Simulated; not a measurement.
# SiC (F-43m): C_i (4-fold void), q = −1

Wanted: the geometry of C_i (4-fold void) at charge −1 in SiC (F-43m), and the states that it brings. We take a cell of 54 host atoms with 1 C put in.

Calculated with an electronic-structure code; plane-wave PAW DFT, r2SCAN; relaxation and single points of a defect supercell at fixed charge in a uniform background.

## 1. The starting structure

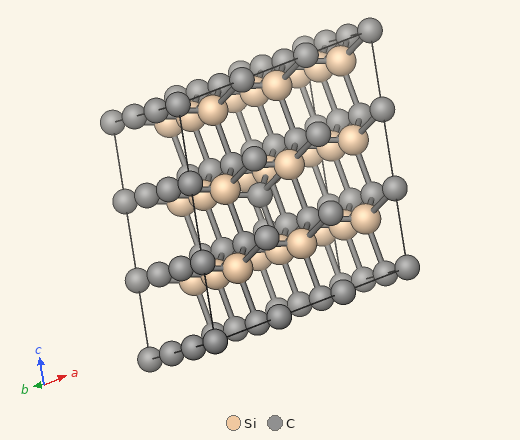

Start, viewed slightly off an axis; silicon light orange, carbon grey. Bonds to atoms that aren't drawn are left out. Some periodic images of atoms are drawn too.

The cell holds 55 atoms: 27 Si and 28 C. Its edges and angles: a = 9.242 Å, b = 9.242 Å, c = 9.242 Å, α = 60.0°, β = 60.0°, γ = 60.0°. It derives from SiC (space group F-43m). Nearest the centre at fractional (0.250, 0.917, 0.250): C55 at 0.00 Å, Si21 at 1.89 Å, Si3 at 1.89 Å, Si19 at 1.89 Å, Si33 at 1.89 Å, C4 at 2.18 Å, C20 at 2.18 Å, C2 at 2.18 Å. The cell carries charge −1.

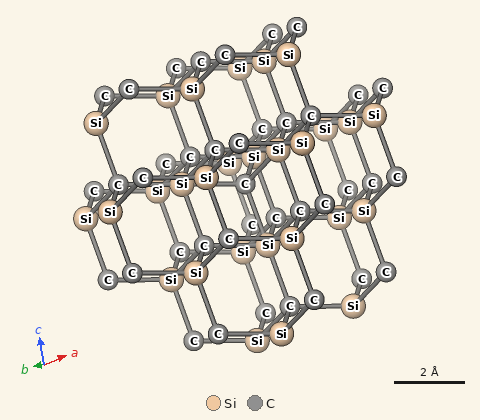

The atoms within 5 Å of the centre.

The host's dielectric constants go in as inputs: 7.06 for the electrons alone, 10.43 with the ions, computed on the host (DFPT, PBEsol, on the r2SCAN cell), and a cell off the functional's own equilibrium shifts the ionic part.

The cell's shortest repeat is 9.2 Å.

The total moment is held at 1 μB.

## 2. Relaxing the atoms, r2SCAN

Each atom starts 0.05 Å or so off its site in a random direction: a symmetric start keeps its symmetry, and would miss off-centre moves and Jahn–Teller distortions. Forces are taken on a 2×2×2 shifted mesh. The cell holds 1 electron more than the neutral one, with a uniform background that keeps it neutral on the whole. The electron count is odd, so at least one spin is unpaired; this run locks the moment at 1 μB.

Input file qm1_M1.relax/input.yaml:

```yaml
crystal:
  lattice:
    - [0.0, 6.53488873, 6.53488873]
    - [6.53488873, 0.0, 6.53488873]
    - [6.53488873, 6.53488873, 0.0]
  atoms:
    - { symbol: Si, position: [0.0, 0.0, 0.0] }
    - { symbol: C, position: [0.08333333, 0.08333333, 0.08333333] }
    - { symbol: Si, position: [0.0, 0.0, 0.33333333] }
    - { symbol: C, position: [0.08333333, 0.08333333, 0.41666667] }
    - { symbol: Si, position: [0.0, 0.0, 0.66666667] }
    - { symbol: C, position: [0.08333333, 0.08333333, 0.75] }
    - { symbol: Si, position: [0.0, 0.33333333, 0.0] }
    - { symbol: C, position: [0.08333333, 0.41666667, 0.08333333] }
    - { symbol: Si, position: [0.0, 0.33333333, 0.33333333] }
    - { symbol: C, position: [0.08333333, 0.41666667, 0.41666667] }
    - { symbol: Si, position: [0.0, 0.33333333, 0.66666667] }
    - { symbol: C, position: [0.08333333, 0.41666667, 0.75] }
    - { symbol: Si, position: [0.0, 0.66666667, 0.0] }
    - { symbol: C, position: [0.08333333, 0.75, 0.08333333] }
    - { symbol: Si, position: [0.0, 0.66666667, 0.33333333] }
    - { symbol: C, position: [0.08333333, 0.75, 0.41666667] }
    - { symbol: Si, position: [0.0, 0.66666667, 0.66666667] }
    - { symbol: C, position: [0.08333333, 0.75, 0.75] }
    - { symbol: Si, position: [0.33333333, 0.0, 0.0] }
    - { symbol: C, position: [0.41666667, 0.08333333, 0.08333333] }
    - { symbol: Si, position: [0.33333333, 0.0, 0.33333333] }
    - { symbol: C, position: [0.41666667, 0.08333333, 0.41666667] }
    - { symbol: Si, position: [0.33333333, 0.0, 0.66666667] }
    - { symbol: C, position: [0.41666667, 0.08333333, 0.75] }
    - { symbol: Si, position: [0.33333333, 0.33333333, 0.0] }
    - { symbol: C, position: [0.41666667, 0.41666667, 0.08333333] }
    - { symbol: Si, position: [0.33333333, 0.33333333, 0.33333333] }
    - { symbol: C, position: [0.41666667, 0.41666667, 0.41666667] }
    - { symbol: Si, position: [0.33333333, 0.33333333, 0.66666667] }
    - { symbol: C, position: [0.41666667, 0.41666667, 0.75] }
    - { symbol: Si, position: [0.33333333, 0.66666667, 0.0] }
    - { symbol: C, position: [0.41666667, 0.75, 0.08333333] }
    - { symbol: Si, position: [0.33333333, 0.66666667, 0.33333333] }
    - { symbol: C, position: [0.41666667, 0.75, 0.41666667] }
    - { symbol: Si, position: [0.33333333, 0.66666667, 0.66666667] }
    - { symbol: C, position: [0.41666667, 0.75, 0.75] }
    - { symbol: Si, position: [0.66666667, 0.0, 0.0] }
    - { symbol: C, position: [0.75, 0.08333333, 0.08333333] }
    - { symbol: Si, position: [0.66666667, 0.0, 0.33333333] }
    - { symbol: C, position: [0.75, 0.08333333, 0.41666667] }
    - { symbol: Si, position: [0.66666667, 0.0, 0.66666667] }
    - { symbol: C, position: [0.75, 0.08333333, 0.75] }
    - { symbol: Si, position: [0.66666667, 0.33333333, 0.0] }
    - { symbol: C, position: [0.75, 0.41666667, 0.08333333] }
    - { symbol: Si, position: [0.66666667, 0.33333333, 0.33333333] }
    - { symbol: C, position: [0.75, 0.41666667, 0.41666667] }
    - { symbol: Si, position: [0.66666667, 0.33333333, 0.66666667] }
    - { symbol: C, position: [0.75, 0.41666667, 0.75] }
    - { symbol: Si, position: [0.66666667, 0.66666667, 0.0] }
    - { symbol: C, position: [0.75, 0.75, 0.08333333] }
    - { symbol: Si, position: [0.66666667, 0.66666667, 0.33333333] }
    - { symbol: C, position: [0.75, 0.75, 0.41666667] }
    - { symbol: Si, position: [0.66666667, 0.66666667, 0.66666667] }
    - { symbol: C, position: [0.75, 0.75, 0.75] }
    - { symbol: C, position: [0.25, 0.916667, 0.25] }
  host:
    repeats: [3, 3, 3]
    atoms:
      - { symbol: Si, position: [0.0, 0.0, 0.0] }
      - { symbol: C, position: [0.25, 0.25, 0.25] }
total_charge: -1
basis:
  ecutwfc: 500
  xc_grid: 2
hamiltonian:
  xc: r2scan
  pseudopotentials: { kind: paw, paw: { folder: soft_1 } }
kpoints:
  mp_grid: { grid: [2, 2, 2], shift: [0.5, 0.5, 0.5] }
magnetization:
  spin_polarized: true
  initial_magnetization: 1
  spin_locking: { lock_magnetization: hard }
scf:
  occupations: { method: fixed }
  max_iter: 100
output:
  forces: true
  charged_corrections:
    epsilon: 7.06
    static_epsilon: 10.43
    defect_position: [0.25, 0.916667, 0.25]
relax:
  f_tol: 0.02
  max_steps: 80
  random_displacement: { amplitude: 0.05, seed: 3596 }
checkpoint:
  write: "../qm1_M1.relax.run"
  compress: false
  write_wavefunctions: true
  write_every: 100000
```

The run is started by

```sh
$ dft run input.yaml --threads 4 --pin off --max-ram 7536MiB --backend cpu --events-out ev --progress --plain --runs-dir out
```

Numbers of over 12 decimals in the logs are rounded to 6 here.

The log of the run:

```text
[... repeated set-up lines and file paths are left out, and long positions are rounded to six places ...]
Warning: This run holds its total moment fixed (magnetization.spin_locking.lock_magnetization: hard) and mixes its density by anderson or broyden (scf.mixing.algorithm, typed or taken by auto). [...]
Engine: dft, aarch64-unknown-linux-gnu
Pseudopotentials: kind: paw
Pseudopotential: Si, paw, valence charge 4, recommended cutoff 500 eV (meta_gga), soft_1/Si.paw
Pseudopotential: C, paw, valence charge 4, recommended cutoff 500 eV (meta_gga), soft_1/C.paw
Functional definition: r2SCAN
  parameter k0 = 0.174
  parameter k1 = 0.065
  parameter a1 = 4.9479
  exchange = r2scan_x(k0 = k0, k1 = k1, a1 = a1)
  correlation = r2scan_c
Crystal: 55 atoms, lattice volume = 558.142 Å³
Basis set: ecut = 500 eV, 14163 PW (Γ), exchange–correlation on 144×144×144 points (8 copies of the dense FFT grid, shifted against one another)
Bands: 166, of which v1, the nominal top of the filled ones, is band 111 counted from 1 (110 counted from 0)
Symmetry: 1 space group operations
k-points: 4 of 8 (time reversal used)
Non-local potential: Si, projectors of the file, l = 0: 2, l = 1: 2, l = 2: 1
Non-local potential: C, projectors of the file, l = 0: 2, l = 1: 2, l = 2: 1
PAW form: soft (Blöchl's): semilocal exchange-correlation on the pseudo side does not see the compensation charge
PAW frozen core: Si, regenerated for the run's functional (the file was generated under x = pbe(κ = 0.804, μ = 0.219515), c = pbe(β = 0.066725))
PAW frozen core: C, regenerated for the run's functional (the file was generated under x = pbe(κ = 0.804, μ = 0.219515), c = pbe(β = 0.066725))
PAW one-centre angular grid: Si, 302 points (default); XC on 160 Gauss nodes
PAW one-centre angular grid: C, 302 points (default); XC on 219 of its mesh's 2255 points in the sphere
Initial density: superposition of atomic densities (chi_scale 0.1, normalization cell)
Starting moments: Σ|m| = 1 μB on 55 of 55 sites
Initial wavefunctions: pseudopotential atomic-orbital guess
Functional: x = r2scan, c = r2scan; τ floored in thin density (d = 2e-4 eV/Å³)
SCF iter   1: F=—  HF=-24328.978277 eV  |F-HF|=—  |Δ(HF+E_count)|=         —  Δρ=7.24e-2 (↑7.24e-2 ↓7.10e-2)  dr2=1.44e2  dr2_τ=3.83e0  dr2_m=1.20e-1  M=1.000 μB ∫|m|=1.002 μB  β_m=1.20  ethr=3.10e-3  ⟨swp⟩=5.0  Hψ=4636  notcnv=0  defer=420
preconditioner: auto → Resta (q_TF=auto, 2.338 Å⁻¹)  ε∞=3.9  [insulator: Δε(μ)=0.045 eV  Ē_g=13.657 eV  n_scr=112 (ndim 8)  ℏωp=23.4 eV  f_vac=0.000  ε∞_Penn≈3.9]
spin=Collinear: Resta preconditioning applied to the charge; magnetization (m = ρ↑ − ρ↓) channel mixes plain (no charge-response kernel on spin).
SCF iter   2: F=—  HF=-24301.589870 eV  |F-HF|=—  |Δ(HF+E_count)|=    2.74e1  Δρ=4.19e-2 (↑4.19e-2 ↓4.19e-2)  dr2=4.69e1  dr2_τ=1.90e-1  dr2_m=1.50e-2  M=1.000 μB ∫|m|=1.193 μB  β_m=1.20  ethr=3.10e-3  ⟨swp⟩=3.0  Hψ=2335  notcnv=0  defer=424  κ⁻¹=1.0e0(r=1)
SCF iter   3: F=—  HF=-24293.207840 eV  |F-HF|=—  |Δ(HF+E_count)|=    8.38e0  Δρ=1.62e-2 (↑1.61e-2 ↓1.62e-2)  dr2=4.69e0  dr2_τ=2.02e-2  dr2_m=2.65e-2  M=1.000 μB ∫|m|=1.580 μB  β_m=1.20  ethr=3.10e-3  ⟨swp⟩=3.2  Hψ=2122  notcnv=0  defer=421  κ⁻¹=6.3e-2(r=2)
SCF iter   4: F=—  HF=-24293.478287 eV  |F-HF|=—  |Δ(HF+E_count)|=   2.70e-1  Δρ=1.11e-2 (↑1.11e-2 ↓1.11e-2)  dr2=1.65e0  dr2_τ=1.33e-2  dr2_m=4.28e-3  M=1.000 μB ∫|m|=1.706 μB  β_m=1.20  ethr=2.12e-3  ⟨swp⟩=3.0  Hψ=1527  notcnv=0  defer=427  κ⁻¹=2.2e-2(r=3)
SCF iter   5: F=—  HF=-24293.701556 eV  |F-HF|=—  |Δ(HF+E_count)|=   2.23e-1  Δρ=6.57e-3 (↑6.52e-3 ↓6.57e-3)  dr2=5.74e-1  dr2_τ=3.27e-3  dr2_m=3.40e-3  M=1.000 μB ∫|m|=1.861 μB  β_m=1.20  ethr=7.46e-4  ⟨swp⟩=2.2  Hψ=1185  notcnv=0  defer=428  κ⁻¹=1.9e-3(r=4)
SCF iter   6: F=—  HF=-24293.795400 eV  |F-HF|=—  |Δ(HF+E_count)|=   9.38e-2  Δρ=1.54e-3 (↑1.54e-3 ↓1.44e-3)  dr2=3.40e-2  dr2_τ=2.97e-4  dr2_m=8.66e-4  M=1.000 μB ∫|m|=2.023 μB  β_m=1.20  ethr=2.60e-4  ⟨swp⟩=3.4  Hψ=1853  notcnv=0  defer=428  κ⁻¹=2.7e-4(r=5)
SCF iter   7: F=—  HF=-24293.806520 eV  |F-HF|=—  |Δ(HF+E_count)|=   1.11e-2  Δρ=7.46e-4 (↑7.46e-4 ↓7.40e-4)  dr2=6.81e-3  dr2_τ=6.75e-5  dr2_m=3.71e-4  M=1.000 μB ∫|m|=1.989 μB  β_m=1.20  ethr=1.54e-5  ⟨swp⟩=3.0  Hψ=2077  notcnv=0  defer=428  κ⁻¹=8.5e-5(r=6)
SCF iter   8: F=—  HF=-24293.809851 eV  |F-HF|=—  |Δ(HF+E_count)|=   3.33e-3  Δρ=3.75e-4 (↑3.75e-4 ↓3.55e-4)  dr2=1.52e-3  dr2_τ=1.33e-5  dr2_m=2.58e-5  M=1.000 μB ∫|m|=1.955 μB  β_m=1.20  ethr=3.08e-6  ⟨swp⟩=3.4  Hψ=2048  notcnv=0  defer=428  κ⁻¹=7.6e-6(r=7)
SCF iter   9: F=—  HF=-24293.810503 eV  |F-HF|=—  |Δ(HF+E_count)|=   6.51e-4  Δρ=1.84e-4 (↑1.84e-4 ↓1.70e-4)  dr2=4.42e-4  dr2_τ=2.95e-6  dr2_m=1.96e-5  M=1.000 μB ∫|m|=1.958 μB  β_m=1.20  ethr=6.86e-7  ⟨swp⟩=2.1  Hψ=1832  notcnv=0  defer=428  κ⁻¹=2.4e-6(r=8)
SCF iter  10: F=—  HF=-24293.810741 eV  |F-HF|=—  |Δ(HF+E_count)|=   2.38e-4  Δρ=7.92e-5 (↑7.92e-5 ↓5.99e-5)  dr2=5.82e-5  dr2_τ=5.99e-7  dr2_m=7.19e-6  M=1.000 μB ∫|m|=1.968 μB  β_m=1.20  ethr=2.00e-7  ⟨swp⟩=2.6  Hψ=1835  notcnv=0  defer=428  κ⁻¹=1.2e-6(r=8)
[...]
relax step  14: F+E_penalty+E_count = -24299.00066011 eV  Δ(F+E_penalty+E_count) = -1.602e-2 eV  max|allowed force component| = 6.789e-2 eV/Å  Δτ_max = 0.0547 Å  (7 SCF iters, dr2 threshold 2.33e-5 eV, accepted)
relax step  15: F+E_penalty+E_count = -24299.00154288 eV  Δ(F+E_penalty+E_count) = -8.828e-4 eV  max|allowed force component| = 3.632e-2 eV/Å  Δτ_max = 0.0171 Å  (8 SCF iters, accepted)
[...]
relax step  16: F+E_penalty+E_count = -24299.00179482 eV  Δ(F+E_penalty+E_count) = -2.519e-4 eV  max|allowed force component| = 1.648e-2 eV/Å  Δτ_max = 0.0061 Å  (8 SCF iters, accepted)
NSCF: frozen V_eff on 4 k-points
the band table was solved once a step of the walk had ended and its energy, with any forces and stress, was formed, with the checks that follow a solve (7725 applications of the Hamiltonian). They found nothing against the state; [...]
iter 1 solved again at ethr=4.20e-12 eV; its pass at ethr=3.10e-3 eV (dr2=9.29e-9 eV) is discarded
SCF iter   1: F=—  HF=-24299.001795 eV  |F-HF|=—  |Δ(HF+E_count)|=         —  Δρ=7.23e-7 (↑7.23e-7 ↓6.89e-7)  dr2=9.28e-9  dr2_τ=5.43e-11  dr2_m=9.78e-11  M=1.000 μB ∫|m|=1.148 μB  β_m=1.20  ethr=4.20e-12  ⟨swp⟩=1.0  Hψ=3688  notcnv=0
SCF iter   2: F=-24299.001795 eV  HF=-24299.001795 eV  |F-HF|=1.88e-9  |Δ(HF+E_count)|=   1.67e-9  Δρ=5.17e-7 (↑5.17e-7 ↓5.14e-7)  dr2=4.72e-9  dr2_τ=2.31e-11  dr2_m=4.71e-12  M=1.000 μB ∫|m|=1.148 μB  ethr=4.20e-12  ⟨swp⟩=3.0  Hψ=2504  notcnv=0
SCF 17 converged in 2 iterations: F = -24299.001795 eV  dr2 = 4.72e-9
NSCF: frozen V_eff on 4 k-points
the band table was solved once a step of the walk had ended and its energy, with any forces and stress, was formed, with the checks that follow a solve (4949 applications of the Hamiltonian). They found nothing against the state; [...]
SCF converged after 2 iterations
Stability not checked: this state was not tested for a lower state beside it, because the mixer in use, unlike msr1, does not test its closes by its own steps (another_mixer; see scf.mixing.algorithm and scf.lower_state_search)
Magnetization: 1.0000 μB (111.0000 up, 110.0000 down)
Absolute magnetization: 1.1511 μB (∫|ρ↑−ρ↓|, with the PAW one-centre terms)
Spin contamination: 0.0104 ħ² per cell (⟨S²⟩ above its minimum at these occupations)
Per-site moments (μB) at R_I (Å): [(0.000313061, 0.778164), (-0.000532269, 0.778716), (0.00111306, 0.778716), [... 52 left out ...]
Free energy (F): -24299.001795 eV
Harris-Foulkes:  -24299.001795 eV  (|F-HF|=1.88e-9)
Internal energy: -24299.001795 eV  (E = F + TS)
E sigma→0 (E₀):  -24299.001795 eV
Fermi energy:    11.473373 (↑ 11.473373, ↓ 10.973032) eV
--- Per-component energies (eV) ---
  E_band       = 730.914394
  E_kinetic    = 3744.713362
  E_local      = -2697.760358  (includes V_loc(G=0)·N_el)
  E_nonlocal   = 1220.455853
  E_hartree    = 923.004633
  E_xc         = -2803.990908
  E_vxc        = -3271.238783  (∫ρ·V_xc dr)
  E_paw        = -16842.342807  (= ΣΔE_a)
  E_vpaw       = -264.104682  (= ΣTr[D̂ρ^β])
  E_aug_tail   = 0.000397  (compensation charges beyond the density's cutoff)
  E_vtau       = 152.839420  (kinetic-family band-sum trace: ∫τ·v_τ [+ j·A + Jᵃ·Aᵃ] dr)
  E_ewald      = -7840.324604
  E_core_change = -2.757362  (= ΣΔE_core)
  E_smearing   = -0.000000  (= −TS)
  E_closure    = -0.000000  (closes the sum)
  E_deformation_potential = -18.297467  (in the stress; not in F)
  Σ components = -24299.001795   (vs F -24299.001795, Δ=0.00e0)
--- Forces (eV/Å), atoms counted from 1 ---
  atom   1  Si     0.00669494    -0.00192772     0.00549514
  atom   2  C     -0.00252250     0.00103763    -0.00179640
  atom   3  Si    -0.00197786    -0.00246195     0.00710151
  atom   4  C      0.00217811     0.00373994    -0.00432095
  [... 11 atoms left out ...]
  atom  16  C      0.00042519    -0.00062528    -0.00238115
  [... 2 atoms left out ...]
  atom  19  Si     0.00495137    -0.00211989     0.00050881
  atom  20  C     -0.00048813    -0.00061044    -0.00203331
  atom  21  Si    -0.00263937    -0.00993988     0.00517419
  [... 11 atoms left out ...]
  atom  33  Si     0.00002027     0.00416948    -0.00142313
  atom  34  C     -0.00339516     0.00419314    -0.00054462
  [... 20 atoms left out ...]
  atom  55  C      0.01644016    -0.00626052     0.01026334
  max |Σ_I F_I| component: 2.49e-3 eV/Å
--- Charged-cell corrections in eV (Makov–Payne, q = -1.000 e, ε = 10.430) ---
  F (periodic)     = -24299.001795  (uncorrected; the corrections below are reported, never added to it)
  E_corr1          = +0.242156  (monopole, q²α_M/2εL)
  F Makov-Payne    = -24298.759639  (F + E_corr1; no measured alignment; for a localised charge, not one spread in a band: unchecked)
  no potential alignment in this run, which stands beside a crystal: run the host's input off dft write-host-input, and read the two finished runs by dft place-levels (neither reads a slab, a wire or a sheet, whose cell leaves a vacuum)
--- Band table (eV; the first three rows and the last of 8) ---
  k-point 0 ↑: bands = ["-7.0162", "-6.1700", "-5.4368", "-4.8893", [... 158 left out ...] "18.3592", "18.3950", "18.5892", "18.6537"]
  k-point 1 ↑: bands = ["-6.8683", "-6.1186", "-5.8201", "-5.3961", [... 158 left out ...] "18.1915", "18.2402", "18.3455", "18.4218"]
  [... further k-points left out ...]
--- Relaxed structure (16 steps of the walk, 16 accepted, 0 SCFs on fresh bases) ---
  F+E_penalty+E_count = -24299.00179482 eV   max|allowed force component| = 1.648e-2 eV/Å
  atoms:
    - { symbol: Si, position: [-0.001694, 0.001167, -0.000896] }
    - { symbol: C, position: [0.082277, 0.083683, 0.083098] }
    - { symbol: Si, position: [0.000804, -0.001132, 0.333266] }
    - { symbol: C, position: [0.077288, 0.089456, 0.417775] }
    [... 11 atoms left out ...]
    - { symbol: C, position: [0.067166, 0.749078, 0.415101] }
    [... 2 atoms left out ...]
    - { symbol: Si, position: [0.332477, -0.001139, 0.001623] }
    - { symbol: C, position: [0.417061, 0.089710, 0.077880] }
    - { symbol: Si, position: [0.329147, 0.008122, 0.329835] }
    [... 11 atoms left out ...]
    - { symbol: Si, position: [0.311476, 0.654763, 0.312138] }
    - { symbol: C, position: [0.442334, 0.766315, 0.443714] }
    [... 20 atoms left out ...]
    - { symbol: C, position: [0.348984, 0.792543, 0.347535] }
```

It took 19 min on 4 threads of Arm Neoverse V1, shared host; peak memory 3.3 GiB.

Step by step:

```
step  energy less that of the first step (eV)  largest force component (eV/Å)
   1                                   0.0000                          3.1503
   2                                  -1.7464                          1.9647
   3                                  -2.4963                          1.7823
   4                                  -2.7411                          1.5160
   5                                  -3.0486                          2.0145
   6                                  -3.3351                          2.0091
   7                                  -3.7456                          2.3517
   8                                  -4.1408                          1.1107
   9                                  -4.6083                          1.2909
  10                                  -4.9632                          0.9692
  11                                  -5.0802                          2.3767
  12                                  -5.1341                          0.7706
  13                                  -5.1737                          0.4711
  14                                  -5.1897                          0.0679
  15                                  -5.1906                          0.0363
  16                                  -5.1908                          0.0165
```

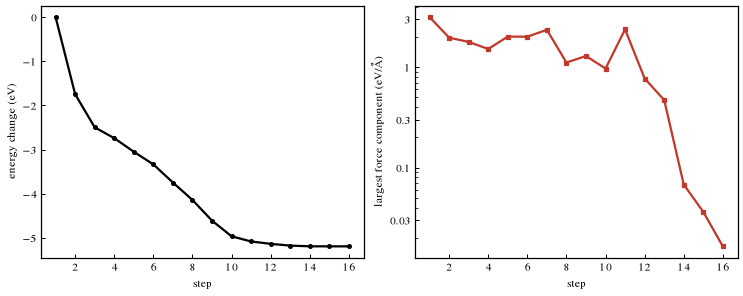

Energy and largest force along the relaxation.

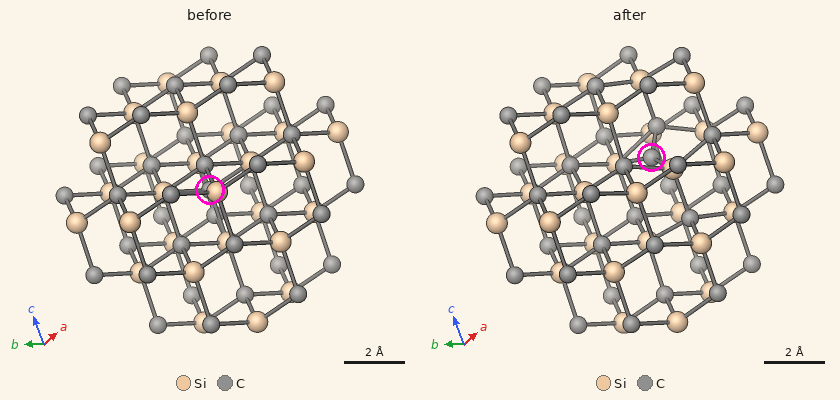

Before and after: the atoms that start within 5 Å of the centre. C55, which moves most, is ringed if it is among them.

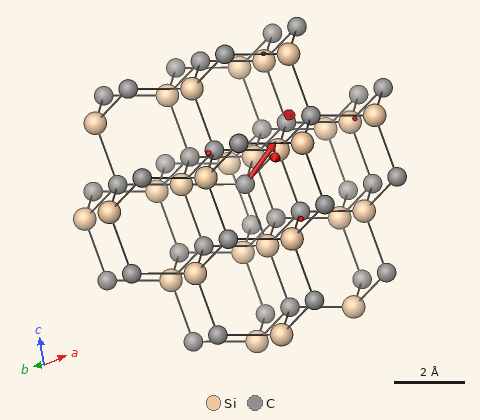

Displacements in the relaxation from the typed sites near the centre, scaled, the mean shift taken out; the longest in the cell stands for 1.31 Å.

The atoms that moved most (Å, from the sites as typed, ahead of the random displacement, the mean shift of all atoms taken out):

```
atom      dx      dy      dz  length
 C55  -0.176   1.287  -0.161   1.309
 C34   0.281   0.347   0.278   0.526
Si33  -0.218  -0.279  -0.217   0.416
 C32  -0.110  -0.116  -0.019   0.161
 C16  -0.018  -0.113  -0.109   0.158
Si35   0.066   0.062   0.022   0.093
Si51   0.025   0.062   0.065   0.093
Si31  -0.038  -0.066  -0.010   0.076
```

The largest force component ends at 0.0165 eV/Å, within the tolerance of 0.02 eV/Å. The energy fell by 5.19 eV, counted from the randomly displaced start.

Neighbours of C55 at the end:

```
atom  distance (Å)
 C34         1.391
Si33         1.679
Si21         1.835
 C32         2.540
 C16         2.550
Si51         2.586
Si35         2.601
 C20         2.732
  C4         2.742
```

Among the bonds that opened: C34–Si33 1.89 to 2.82 Å.

Among the atoms that came to bonding distance: C34–C55 1.39 Å (from 2.18).

(Continued in part 2 of 2.)

[Logs are printed without paths, hosts, clocks, repeated set-up lines and the standing remarks that a program may print on its own settings, such as how far it seeks lower states.]

[Hosts, paths, dates, database ids (printed as entryN), source tags and the programs' standing remarks are cut or masked in the printed files.]

[A defect's name tells the site on which it was built; relaxed atoms can leave that site.]

[For some hosts the program warned that the k-mesh of the response run may be too coarse for force constants and the static dielectric constant; such warnings are not shown here.]
